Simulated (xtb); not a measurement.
# C₂H₆AlFS: frequency calculation (part 1 of 2)

The run: frequency calculation of C₂H₆AlFS. Method and program: GFN2-xTB (xtb 6.7.1 later snapshot).

The geometry was optimised with GFN2-xTB.

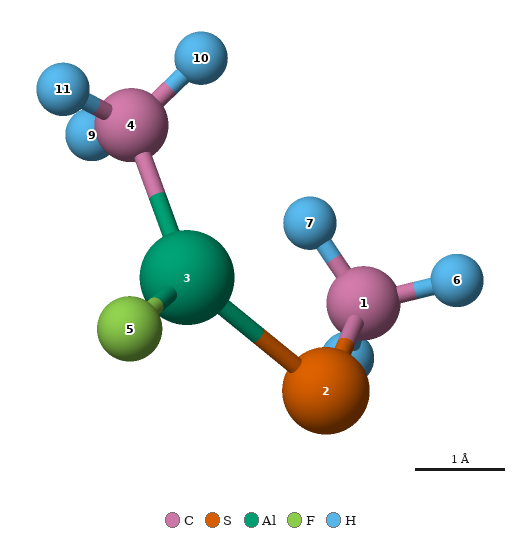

*The input geometry (ball-and-stick view, seen at a tilt; atoms are numbered from 1 in the order of the input). Sticks mark near contacts.*

Input file (struc.xyz)
```
11

C     -0.648235     1.756974     0.680367
S      0.011400     1.776934    -1.034555
Al     0.571727    -0.343043    -1.265811
C      0.337280    -1.730499     0.136503
F      1.224567    -0.726941    -2.732700
H     -0.057011     2.447143     1.273314
H     -0.593480     0.757052     1.102464
H     -1.679429     2.092883     0.644785
H     -0.704203    -1.887513     0.425886
H      0.893438    -1.523896     1.053601
H      0.709347    -2.675993    -0.263254
```

Hardware: 1 thread of Arm Neoverse V2, 24 GiB of memory available, shared host.

Command:
```bash
xtb struc.xyz --ptb --raman --hess > xtb.out
```

Log
```
* xtb version 6.7.1
   ID    Z sym.   atoms
    1    6 C      1, 4
    2   16 S      2
    3   13 Al     3
    4    9 F      5
    5    1 H      6-11

           -------------------------------------------------
          |                Calculation Setup                |
           -------------------------------------------------

          program call               : xtb struc.xyz --ptb --raman --hess
          coordinate file            : struc.xyz
          omp threads                :                     1

           -------------------------------------------------
          |                 G F N 2 - x T B                 |
           -------------------------------------------------

      * Hamiltonian:
        H0-scaling (s, p, d)           1.850000    2.230000    2.230000
        zeta-weighting                 0.500000
      * Dispersion:
        s8                             2.700000
        a1                             0.520000
        a2                             5.000000
        s9                             5.000000
      * Repulsion:
        kExp                           1.500000    1.000000
        rExp                           1.000000
      * Coulomb:
        alpha                          2.000000
        third order                    shell-resolved
        anisotropic                    true
        a3                             3.000000
        a5                             4.000000
        cn-shift                       1.200000
        cn-exp                         4.000000
        max-rad                        5.000000

          ...................................................
          :                      SETUP                      :
          :.................................................:
          :  # basis functions                  38          :
          :  # atomic orbitals                  36          :
          :  # shells                           18          :
          :  # electrons                        30          :
          :  max. iterations                   250          :
          :  Hamiltonian                  GFN2-xTB          :
          :  restarted?                      false          :
          :  GBSA solvation                  false          :
          :  PC potential                    false          :
          :  electronic temp.          300.0000000     K    :
          :  accuracy                    1.0000000          :
          :  -> integral cutoff          0.2500000E+02      :
          :  -> integral neglect         0.1000000E-07      :
          :  -> SCF convergence          0.1000000E-05 Eh   :
          :  -> wf. convergence          0.1000000E-03 e    :
          :  Broyden damping             0.4000000          :
          :  net charge                          0          :
          :  unpaired electrons                  0          :
          ...................................................

 iter      E             dE          RMSdq      gap      omega  full diag
   1    -16.5645952 -0.165646E+02  0.126E+01    4.47       0.0  T
   2    -16.6186788 -0.540835E-01  0.635E+00    3.68       1.0  T
   3    -16.6225828 -0.390403E-02  0.271E+00    3.71       1.0  T
   4    -16.6269148 -0.433195E-02  0.745E-01    3.46       1.0  T
   5    -16.6270773 -0.162563E-03  0.648E-01    3.56       1.0  T
   6    -16.6273419 -0.264561E-03  0.166E-01    3.52       1.0  T
   7    -16.6273432 -0.125675E-05  0.620E-02    3.52       1.0  T
   8    -16.6273442 -0.100707E-05  0.223E-02    3.53       1.4  T
   9    -16.6273438  0.345833E-06  0.135E-02    3.52       2.2  T
  10    -16.6273445 -0.638926E-06  0.559E-03    3.52       5.4  T
  11    -16.6273446 -0.106724E-06  0.190E-03    3.52      15.9  T
  12    -16.6273446 -0.328027E-08  0.105E-03    3.52      28.7  T
  13    -16.6273446 -0.194681E-08  0.118E-04    3.52     255.6  T
  14    -16.6273446 -0.393356E-10  0.702E-05    3.52     429.4  T

   *** convergence criteria satisfied after 14 iterations ***

         #    Occupation            Energy/Eh            Energy/eV
      -------------------------------------------------------------
         1        2.0000           -0.7968133             -21.6824
       ...           ...                  ...                  ...
         9        2.0000           -0.4991080             -13.5814
        10        2.0000           -0.4820199             -13.1164
        11        2.0000           -0.4790328             -13.0351
        12        2.0000           -0.4746823             -12.9168
        13        2.0000           -0.4430240             -12.0553
        14        2.0000           -0.3912148             -10.6455
        15        2.0000           -0.3782963             -10.2940 (HOMO)
        16                         -0.2488091              -6.7704 (LUMO)
        17                         -0.2014751              -5.4824
        18                         -0.1715195              -4.6673
        19                         -0.0823296              -2.2403
        20                         -0.0646969              -1.7605
       ...                                ...                  ...
        36                          1.1148758              30.3373
      -------------------------------------------------------------
                  HL-Gap            0.1294872 Eh            3.5235 eV
             Fermi-level           -0.3135527 Eh           -8.5322 eV

 SCC (total)                   0 d,  0 h,  0 min,  0.006 sec
 SCC setup                      ...        0 min,  0.000 sec (  1.009%)
 Dispersion                     ...        0 min,  0.000 sec (  0.633%)
 classical contributions        ...        0 min,  0.000 sec (  0.114%)
 integral evaluation            ...        0 min,  0.001 sec ( 12.358%)
 iterations                     ...        0 min,  0.004 sec ( 62.373%)
 molecular gradient             ...        0 min,  0.001 sec ( 22.501%)
 printout                       ...        0 min,  0.000 sec (  0.850%)

         :::::::::::::::::::::::::::::::::::::::::::::::::::::
         ::                     SUMMARY                     ::
         :::::::::::::::::::::::::::::::::::::::::::::::::::::
         :: total energy             -16.485555940393 Eh    ::
         :: gradient norm              0.000054408213 Eh/a0 ::
         :: HOMO-LUMO gap              3.523525342156 eV    ::
         ::.................................................::
         :: SCC energy               -16.627333207488 Eh    ::
         :: -> isotropic ES            0.045744138639 Eh    ::
         :: -> anisotropic ES          0.002186207358 Eh    ::
         :: -> anisotropic XC          0.005235048843 Eh    ::
         :: -> dispersion             -0.005810610376 Eh    ::
         :: repulsion energy           0.141777267095 Eh    ::
         :: add. restraining           0.000000000000 Eh    ::
         :: total charge               0.000000000000 e     ::
         :::::::::::::::::::::::::::::::::::::::::::::::::::::

           -------------------------------------------------
          |                Numerical Hessian                |
           -------------------------------------------------
step length          :   0.00500
SCC accuracy         :   0.30000
Hessian scale factor :   1.00000
frozen atoms in %    :   0.00000    0
RMS gradient         :   0.00005
estimated CPU  time      0.00 min
Hessian matrix computed using GFN2-xTB.

           -------------------------------------------------
          |                      P T B                      |
           -------------------------------------------------

                              @@@ @

Calculating vibrational intensities using PTB ...
estimated CPU  time      0.03 min
... done.

writing file <hessian>, containing the non-mass-weighted Hessian matrix in atomic units (Eₕ/Bohr²).

 projected vibrational frequencies (cm⁻¹)
eigval :       -0.00    -0.00    -0.00     0.00     0.00     0.00
eigval :       59.08    85.36   114.17   133.35   143.09   183.29
eigval :      197.35   426.75   583.31   597.97   647.98   701.68
eigval :      799.15   934.02   947.35  1287.59  1313.08  1436.84
eigval :     1450.12  1452.27  1456.20  2953.24  2961.13  2967.60
eigval :     3012.05  3045.38  3046.00
           -------------------------------------------------
          |                Property Printout                |
           -------------------------------------------------

    * Orbital Energies and Occupations

         #    Occupation            Energy/Eh            Energy/eV
      -------------------------------------------------------------
         1        2.0000           -0.7968133             -21.6824
       ...           ...                  ...                  ...
         3        2.0000           -0.6100049             -16.5991
         4        2.0000           -0.5922692             -16.1165
         5        2.0000           -0.5183735             -14.1057
         6        2.0000           -0.5065392             -13.7836
         7        2.0000           -0.5063617             -13.7788
         8        2.0000           -0.4991725             -13.5832
         9        2.0000           -0.4991080             -13.5814
        10        2.0000           -0.4820201             -13.1164
        11        2.0000           -0.4790330             -13.0352
        12        2.0000           -0.4746825             -12.9168
        13        2.0000           -0.4430240             -12.0553
        14        2.0000           -0.3912150             -10.6455
        15        2.0000           -0.3782964             -10.2940 (HOMO)
        16                         -0.2488090              -6.7704 (LUMO)
        17                         -0.2014752              -5.4824
        18                         -0.1715192              -4.6673
        19                         -0.0823293              -2.2403
        20                         -0.0646967              -1.7605
        21                         -0.0574032              -1.5620
        22                         -0.0413052              -1.1240
        23                          0.0198566               0.5403
        24                          0.0308937               0.8407
        25                          0.0533886               1.4528
        26                          0.0990221               2.6945
       ...                                ...                  ...
        36                          1.1148759              30.3373
      -------------------------------------------------------------
                  HL-Gap            0.1294874 Eh            3.5235 eV
             Fermi-level           -0.3135527 Eh           -8.5322 eV

     #   Z          covCN         q      C6AA      α(0)
     1   6          3.747    -0.057    21.667     6.639
     2  16          1.806    -0.250   151.784    20.736
     3  13          2.353     0.411   102.439    21.375
     4   6          3.610    -0.214    25.357     7.272
     5   9          0.672    -0.263    11.920     4.076
     6   1          0.925     0.064     2.153     2.295
     7   1          0.925     0.064     2.156     2.296
     8   1          0.925     0.064     2.153     2.294
     9   1          0.924     0.058     2.221     2.330
    10   1          0.924     0.058     2.221     2.331
    11   1          0.925     0.064     2.154     2.295

 Mol. C6AA /au·bohr⁶  :       1919.869345
 Mol. C8AA /au·bohr⁸  :      77429.678740
 Mol. α(0) /au        :         73.939802

Wiberg/Mayer (AO) data.
largest (>0.10) Wiberg bond orders for each atom

 ---------------------------------------------------------------------------
     #   Z sym  total        # sym  WBO       # sym  WBO       # sym  WBO
```

The xtb run behind this (11 atoms in its input) took 2.3 s of wall time on one thread of Arm Neoverse V2. The machine was shared with other jobs, which can slow a run.
